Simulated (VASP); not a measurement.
# How biaxial strain in the (110) plane changes SiC (F-43m)

Strain engineering needs slopes: what does biaxial strain in the (110) plane do to the lattice and the band edges of SiC?

Program: VASP 6.6.1. Level of theory: LDA; plane waves and PAW (Si, C), in the first sound run; inputs show where later runs differ. Results are calculated unless marked as measured.

## 1. Starting point

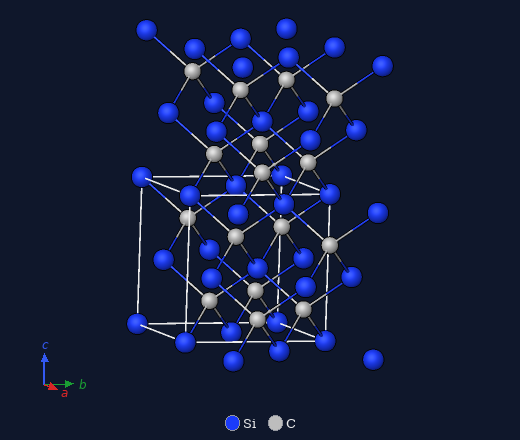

The cell as given, slightly off an axis (silicon blue, carbon light grey). 2×1×2 cells are drawn. This picture shows the conventional cell, with its axes. Bonds to atoms that aren't drawn are left out. Some periodic images of atoms are drawn too.

Structure file:

```cif
data_structure
_symmetry_space_group_name_H-M 'P 1'
_symmetry_Int_Tables_number 1
_cell_length_a 3.0830
_cell_length_b 3.0830
_cell_length_c 3.0830
_cell_angle_alpha 60.000
_cell_angle_beta 60.000
_cell_angle_gamma 60.000
_cell_volume 20.72
loop_
_atom_site_label
_atom_site_type_symbol
_atom_site_fract_x
_atom_site_fract_y
_atom_site_fract_z
_atom_site_occupancy
Si1 Si 0.00000 0.00000 0.00000 1
C2 C 0.25000 0.25000 0.25000 1
```

## 2. Relax the crystal, LDA

The series starts from the cell that this level prefers, so that zero strain is near zero stress.

This step took 2 runs in a row; the last is shown.

Level: LDA; plane waves and PAW (Si, C).

File INCAR:

```
SYSTEM = SiC
PREC = Accurate
ENCUT = 600
EDIFF = 1E-07
NELM = 120
ISMEAR = 0
SIGMA = 0.02
LREAL = .FALSE.
ALGO = Normal
GGA = CA
NBANDS = 10
LORBIT = 11
LWAVE = .FALSE.
LCHARG = .FALSE.
KPAR = 8
IBRION = 2
NSW = 40
ISIF = 3
EDIFFG = -0.005
POTIM = 0.4
```

File POSCAR:

```
SiC
1.0
    0.0000000000      2.1652404209      2.1652404209
    2.1652404209      0.0000000000      2.1652404209
    2.1652404209      2.1652404209      0.0000000000
Si C
1 1
Direct
    0.0000000000      0.0000000000      0.0000000000
    0.2500000000      0.2500000000      0.2500000000
```

File KPOINTS:

```
Automatic mesh
0
Gamma
12 12 12
0 0 0
```

The projector-augmented-wave data sets are Si and C (LDA family, release 64).

Launch:

```bash
$ mpirun -np 8 vasp_std
```

The log of the run:

```text
[banner, memory and clock lines left out]
running    8 mpi-ranks, on    1 nodes
[...]
|                                                                             |
|           W    W    AA    RRRRR   N    N  II  N    N   GGGG   !!!           |
|           W    W   A  A   R    R  NN   N  II  NN   N  G    G  !!!           |
|           W    W  A    A  R    R  N N  N  II  N N  N  G       !!!           |
|           W WW W  AAAAAA  RRRRR   N  N N  II  N  N N  G  GGG   !            |
|           WW  WW  A    A  R   R   N   NN  II  N   NN  G    G                |
|           W    W  A    A  R    R  N    N  II  N    N   GGGG   !!!           |
|                                                                             |
|     For optimal performance we recommend to set                             |
|       NCORE = 2 up to number-of-cores-per-socket                            |
|     NCORE specifies how many cores store one orbital (NPAR=cpu/NCORE).      |
|     This setting can greatly improve the performance of VASP for DFT.       |
[...]
|     Unfortunately you need to use the default for GW and RPA                |
|     calculations (for HF NCORE is supported but not extensively tested      |
|     yet).                                                                   |
|                                                                             |

 LDA part: xc-table for (Slater(with rela. corr.)+CA(PZ))
 , standard interpolation
 POSCAR, INCAR and KPOINTS ok, starting setup
[...]
entering main loop
       N       E                     dE             d eps       ncg     rms          rms(c)
DAV:   1     0.408551955501E+01    0.40855E+01   -0.44454E+03  1504   0.771E+02
DAV:   2    -0.180102019773E+02   -0.22096E+02   -0.20958E+02  1842   0.117E+02
DAV:   3    -0.187329053029E+02   -0.72270E+00   -0.72107E+00  1674   0.186E+01
DAV:   4    -0.187365577239E+02   -0.36524E-02   -0.36521E-02  1648   0.166E+00
[...]
DAV:  11    -0.166448018268E+02   -0.42574E-06   -0.30540E-06  1718   0.119E-02    0.134E-02
DAV:  12    -0.166448016038E+02    0.22294E-06   -0.68107E-07  1496   0.428E-03    0.594E-04
DAV:  13    -0.166448016031E+02    0.76500E-09   -0.28133E-08   750   0.115E-03
   1 F= -.16644802E+02 E0= -.16644802E+02  d E =-.166448E+02
[...]
reached required accuracy - stopping structural energy minimisation
```

The job ended after 2 s (8 MPI ranks of Intel Xeon 6975P-C (Granite Rapids), shared host; peak memory 1.1 GiB; 11 s of CPU time).

The logs omit lines about the potential files and the build; timing stands in the text.

Parts of OUTCAR (step 2):

```text
  Total        0.0011091      0.0011091      0.0011091      0.0000000      0.0000000      0.0000000
  in kB        0.0875246      0.0875246      0.0875246      0.0000000      0.0000000      0.0000000
  external PRESSURE =       0.0875246 kB  Pullay stress =       0.0000000 kB

 POSITION                                       TOTAL-FORCE (eV/Angst)
 -----------------------------------------------------------------------------------
      0.00000      0.00000      0.00000        -0.000000     -0.000000     -0.000000
      1.08262      1.08262      1.08262         0.000000      0.000000      0.000000
 -----------------------------------------------------------------------------------
    total drift:                                0.000000      0.000000      0.000000

  FREE ENERGIE OF THE ION-ELECTRON SYSTEM (eV)
  ---------------------------------------------------
  free  energy   TOTEN  =       -16.6448016031 eV

  energy  without entropy=      -16.6448016031  energy(sigma->0) =      -16.64480160

 reached required accuracy - stopping structural energy minimisation

[... 3 further parts left out ...]
[key lines of the parts left out:]
E-fermi :   8.4189
```

Numbers from this step:

- energy(sigma→0) of the program: -16.6448 eV
- stress, compression positive: 0.01 along [110], 0.01 across it (mean), GPa
- volume: 20.302 Å³
- ionic steps: 1

## 3. Strain along the normal, LDA

One member in full: the plane is strained by -2 %, and the strain along the normal is moved by secant steps until the normal stress is under 0.012 GPa or five steps are spent; the atoms relax at each step.

This step took 3 runs, each at a new trial strain with the atoms of the one before; the last is shown.

Level: LDA; plane waves and PAW (Si, C); cell typed or built by script.

INCAR: that of step 2 with these lines changed.

```diff
@@ -14,7 +14,7 @@
 LCHARG = .FALSE.
-KPAR = 8
-IBRION = 2
-NSW = 40
-ISIF = 3
-EDIFFG = -0.005
-POTIM = 0.4
+KPAR = 2
+IBRION = 1
+NSW = 25
+ISIF = 2
+EDIFFG = -0.004
+POTIM = 0.3
```

File POSCAR:

```
SiC
1.0
    0.0291717250      2.1511073380      2.1219356120
    2.1511073380      0.0291717250      2.1219356120
    2.1802790630      2.1802790630      0.0000000000
Si C
1 1
Direct
    0.0015899487      0.0015899487      0.9984100513
    0.2484100513      0.2484100513      0.2515899487
```

KPOINTS is that of step 2.

Launch:

```bash
$ mpirun -np 2 vasp_std
```

The log of the run:

```text
[banner, memory and clock lines left out]
running    2 mpi-ranks, on    1 nodes
[...]
LDA part: xc-table for (Slater(with rela. corr.)+CA(PZ))
 , standard interpolation
 POSCAR, INCAR and KPOINTS ok, starting setup
[...]
entering main loop
       N       E                     dE             d eps       ncg     rms          rms(c)
DAV:   1     0.380666428135E+01    0.38067E+01   -0.43913E+03  5794   0.766E+02
DAV:   2    -0.181482709412E+02   -0.21955E+02   -0.20780E+02  7328   0.119E+02
DAV:   3    -0.188110819175E+02   -0.66281E+00   -0.66146E+00  6602   0.181E+01
DAV:   4    -0.188139158014E+02   -0.28339E-02   -0.28337E-02  6432   0.150E+00
[...]
DAV:  11    -0.166135357784E+02   -0.63322E-06   -0.29002E-06  6796   0.125E-02    0.151E-02
DAV:  12    -0.166135355542E+02    0.22418E-06   -0.66926E-07  5836   0.467E-03    0.151E-03
DAV:  13    -0.166135355490E+02    0.52072E-08   -0.10444E-07  2930   0.204E-03
   1 F= -.16613536E+02 E0= -.16613536E+02  d E =-.166135E+02
 BRION: g(F)=  0.579E-06 g(S)=  0.000E+00
 reached required accuracy - stopping structural energy minimisation
```

Elapsed: 15 s, on 2 MPI ranks; peak memory 0.34 GiB.

OUTCAR, selected parts (step 3):

```text
  Total        0.8738383      0.8738383      1.2747555     -0.8742982      0.0000000      0.0000000
  in kB       71.3074906     71.3074906    104.0233894    -71.3450265      0.0000000      0.0000000
  external PRESSURE =      82.2127902 kB  Pullay stress =       0.0000000 kB

 POSITION                                       TOTAL-FORCE (eV/Angst)
 -----------------------------------------------------------------------------------
      2.18028      2.18028      0.00675         0.000000      0.000000      0.003164
      1.09014      1.09014      1.05422        -0.000000     -0.000000     -0.003164
 -----------------------------------------------------------------------------------
    total drift:                                0.000001      0.000001     -0.000094

  FREE ENERGIE OF THE ION-ELECTRON SYSTEM (eV)
  ---------------------------------------------------
  free  energy   TOTEN  =       -16.6135355490 eV

  energy  without entropy=      -16.6135355490  energy(sigma->0) =      -16.61353555

[... 1 part as in an earlier step ...]

[... 3 further parts left out ...]
[key lines of the parts left out:]
E-fermi :   8.9605
```

Read from the output:

| Property | Result |
| --- | --- |
| energy(sigma→0) of the program | -16.6135 eV |
| stress, compression positive | 0.00 along [110], 12.33 across it (mean), GPa |
| ionic steps | 1 |

## 4. Band edges, TB-mBJ

Short lines in KPOINTS_OPT sample the zone centre along and across the axis, for masses, and the other valleys.

Level: TB-mBJ; plane waves and PAW (Si, C); cell typed or built by script.

File INCAR:

```
SYSTEM = SiC
PREC = Accurate
ENCUT = 600
EDIFF = 1E-06
NELM = 150
ISMEAR = 0
SIGMA = 0.02
LREAL = .FALSE.
ALGO = Normal
METAGGA = MBJ
LASPH = .TRUE.
NBANDS = 9
LWAVE = .FALSE.
LCHARG = .FALSE.
KPAR = 2
```

POSCAR is that of step 3.

File KPOINTS:

```
Automatic mesh
0
Gamma
9 9 9
0 0 0
```

File KPOINTS_OPT:

```
Line mode
6
Line-mode
Reciprocal
  0.00000000   0.00000000   0.00000000
  0.01226838   0.01226838   0.02453676

  0.00000000   0.00000000   0.00000000
 -0.01194008   0.01194008   0.00000000

  0.31000000   0.31000000   0.00000000
  0.50000000   0.50000000   0.00000000

  0.00000000   0.31000000   0.31000000
  0.00000000   0.50000000   0.50000000

  0.45000000   0.45000000   0.45000000
  0.50000000   0.50000000   0.50000000

  0.45000000   0.00000000   0.00000000
  0.50000000   0.00000000   0.00000000

  0.42500000   0.42500000   0.00000000
  0.42523214   0.44211797   0.01735011

  0.50000000   0.50000000   0.50000000
  0.48805992   0.51194008   0.50000000
```

Launch:

```bash
$ mpirun -np 2 vasp_std
```

The log of the run:

```text
[banner, memory and clock lines left out]
running    2 mpi-ranks, on    1 nodes
[...]
|                                                                             |
|               ----> ADVICE to this user running VASP <----                  |
|                                                                             |
|     You enforced a specific xc type in the INCAR file but a different       |
|     [... a line on the potential file left out ...]
|     I HOPE YOU KNOW WHAT YOU ARE DOING!                                     |
|                                                                             |

 LDA part: xc-table for (None), standard interpolation
 POSCAR, INCAR and KPOINTS ok, starting setup
[...]
entering main loop
       N       E                     dE             d eps       ncg     rms          rms(c)
DAV:   1     0.127206859055E+01    0.12721E+01   -0.45150E+03  2338   0.861E+02
DAV:   2    -0.213707149779E+02   -0.22643E+02   -0.21112E+02  2939   0.120E+02
DAV:   3    -0.219654658023E+02   -0.59475E+00   -0.59379E+00  2567   0.187E+01
DAV:   4    -0.219674676035E+02   -0.20018E-02   -0.20017E-02  2772   0.130E+00
[...]
DAV:  26    -0.173576376722E+02    0.91256E-05   -0.25774E-08  1132   0.110E-03    0.185E-04
DAV:  27    -0.173577366191E+02   -0.98947E-04   -0.75696E-09  1128   0.570E-04    0.119E-04
DAV:  28    -0.173577364359E+02    0.18315E-06   -0.51882E-09  1128   0.545E-04
   1 F= -.17357736E+02 E0= -.17357736E+02  d E =-.344528E-16
 Start KPOINTS_OPT (optional k-point list driver)
k-point batch [1-48\48]
       N       E                     dE             ncg
DAV:   1     0.313454172037E+04   -0.10266E+05      880
DAV:   2     0.196750351752E+04   -0.11670E+04     1250
DAV:   3     0.194958374925E+04   -0.17920E+02      996
DAV:   4     0.194952992207E+04   -0.53827E-01     1095
DAV:   5     0.194952976201E+04   -0.16006E-03      988
DAV:   6     0.194952976128E+04   -0.73252E-06     1157
```

Elapsed: 22 s, on 2 MPI ranks; peak memory 0.34 GiB.

From OUTCAR (step 4):

```text
  LATTYP: Found a body centered orthorhombic cell.
 ALAT       =     3.0008701224
 B/A-ratio  =     1.0274953913
 C/A-ratio  =     1.4142135617

 Subroutine GETGRP returns: Found  4 space group operations
 (whereof  4 operations were pure point group operations)

The static configuration has the point symmetry C_2v.

 Found    125 irreducible k-points:

   k-points           NKPTS =    125   k-points in BZ     NKDIM =    125   number of bands    NBANDS=      9

   dimension x,y,z NGX =    24 NGY =   24 NGZ =   28
   dimension x,y,z NGXF=    48 NGYF=   48 NGZF=   56

   ENCUT  =  600.0 eV  44.10 Ry    6.64 a.u.   6.04  6.04  6.16*2*pi/ulx,y,z

   NELECT =       8.0000    total number of electrons

 E-fermi :   8.8838

 k-point     1 :       0.0000    0.0000    0.0000
  band No.  band energies     occupation
      1      -7.3004      2.00000
      2       8.4887      2.00000
      3       8.7271      2.00000
      4       8.7802      2.00000
      5      16.0809      0.00000
      6      16.7633      0.00000
      7      17.2350      0.00000
      8      17.3702      0.00000
      9      24.3601      0.00000

 k-point     2 :       0.1111    0.0000    0.0000
  band No.  band energies     occupation
      1      -7.0492      2.00000
      2       7.5855      2.00000
      3       8.3106      2.00000
      4       8.5706      2.00000
      5      16.1517      0.00000
      6      17.1087      0.00000
      7      17.5142      0.00000
      8      17.9383      0.00000
      9      23.1391      0.00000

  Total       12.5680647     12.5680647     13.1578518     -0.8759506      0.0000000      0.0000000
  in kB     1025.5869999   1025.5869999   1073.7151682    -71.4798653      0.0000000      0.0000000
  external PRESSURE =    1041.6297227 kB  Pullay stress =       0.0000000 kB

 POSITION                                       TOTAL-FORCE (eV/Angst)
 -----------------------------------------------------------------------------------
      2.18028      2.18028      0.00675        -0.000000     -0.000000     -0.338093
      1.09014      1.09014      1.05422         0.000000      0.000000      0.338093
 -----------------------------------------------------------------------------------
    total drift:                                0.000018      0.000018     -0.465649

  FREE ENERGIE OF THE ION-ELECTRON SYSTEM (eV)
  ---------------------------------------------------
  free  energy   TOTEN  =       -17.3577364359 eV

  energy  without entropy=      -17.3577364359  energy(sigma->0) =      -17.35773644

[... 1 part as in an earlier step ...]

[... 7 further parts left out ...]
```

## 5. Band edges, r2SCAN

Short lines in KPOINTS_OPT sample the zone centre along and across the axis, for masses, and the other valleys.

Level: r2SCAN; plane waves and PAW (Si, C); cell typed or built by script.

INCAR: that of step 4 with these lines changed.

```diff
@@ -4,3 +4,3 @@
 EDIFF = 1E-06
-NELM = 150
+NELM = 100
 ISMEAR = 0
@@ -9,3 +9,3 @@
 ALGO = Normal
-METAGGA = MBJ
+METAGGA = R2SCAN
 LASPH = .TRUE.
```

POSCAR is that of step 4.

KPOINTS is that of step 4.

KPOINTS_OPT is that of step 4.

Launch:

```bash
$ mpirun -np 2 vasp_std
```

The log of the run:

```text
[banner, memory and clock lines left out]
running    2 mpi-ranks, on    1 nodes
[...]
[... a notice as in an earlier step ...]

 LDA part: xc-table for (None), standard interpolation
 POSCAR, INCAR and KPOINTS ok, starting setup
[...]
entering main loop
       N       E                     dE             d eps       ncg     rms          rms(c)
DAV:   1    -0.391232015354E+02   -0.39123E+02   -0.46104E+03  2378   0.879E+02
DAV:   2    -0.619529162819E+02   -0.22830E+02   -0.21318E+02  2956   0.123E+02
DAV:   3    -0.625634503851E+02   -0.61053E+00   -0.60948E+00  2641   0.194E+01
DAV:   4    -0.625657738798E+02   -0.23235E-02   -0.23233E-02  2985   0.144E+00
[...]
DAV:   9    -0.593762458538E+02   -0.40062E-03   -0.48147E-04  3279   0.230E-01    0.160E-01
DAV:  10    -0.593763242225E+02   -0.78369E-04   -0.77081E-05  2402   0.102E-01    0.101E-02
DAV:  11    -0.593763242155E+02    0.69574E-08   -0.16784E-06  3049   0.108E-02
   1 F= -.59376324E+02 E0= -.59376324E+02  d E =-.240588E-44
 Start KPOINTS_OPT (optional k-point list driver)
k-point batch [1-48\48]
       N       E                     dE             ncg
DAV:   1     0.310293024050E+04   -0.10297E+05      880
DAV:   2     0.192138045376E+04   -0.11815E+04     1268
DAV:   3     0.189989219439E+04   -0.21488E+02     1011
DAV:   4     0.189981891450E+04   -0.73280E-01     1119
DAV:   5     0.189981863614E+04   -0.27836E-03     1041
DAV:   6     0.189981863464E+04   -0.14999E-05     1198
DAV:   7     0.189981863463E+04   -0.69172E-08      912
```

Run time: 26 s. Hardware: 2 MPI ranks; peak memory 0.33 GiB.

Parts of OUTCAR (step 5):

```text
  Total        1.1986868      1.1986868      1.6368936     -0.9266126      0.0000000      0.0000000
  in kB       97.8159847     97.8159847    133.5748061    -75.6140141      0.0000000      0.0000000
  external PRESSURE =     109.7355918 kB  Pullay stress =       0.0000000 kB

 POSITION                                       TOTAL-FORCE (eV/Angst)
 -----------------------------------------------------------------------------------
      2.18028      2.18028      0.00675         0.000000      0.000000     -0.019093
      1.09014      1.09014      1.05422         0.000000      0.000000      0.019093
 -----------------------------------------------------------------------------------
    total drift:                               -0.000003     -0.000003     -0.000491

  FREE ENERGIE OF THE ION-ELECTRON SYSTEM (eV)
  ---------------------------------------------------
  free  energy   TOTEN  =       -59.3763242155 eV

  energy  without entropy=      -59.3763242155  energy(sigma->0) =      -59.37632422

[... 2 parts as in an earlier step ...]

[... 1 further part left out ...]
[key lines of the parts left out:]
E-fermi :   9.0487
```

Read from the output:

```
energy(sigma→0) of the program : -59.3763 eV
stress, compression positive   : 2.22 along [110], 15.35 across it (mean), GPa
```

The run ends at a pressure of 10.97 GPa, with forces up to 0.019 eV/Å.

(Continued in part 2 of 2.)

[Lines on the potential files, build, host, timing and source positions are cut from VASP's logs without a mark.]

[Logs are printed without paths, hosts, clocks, repeated set-up lines and the standing remarks that a program may print on its own settings, such as how far it seeks lower states.]

[Hosts, paths, dates, database ids (printed as entryN), source tags and the programs' standing remarks are cut or masked in the printed files.]

[In band tables of VASP the shares of atoms and orbitals are scaled to a sum of 1 inside the atoms' spheres.]
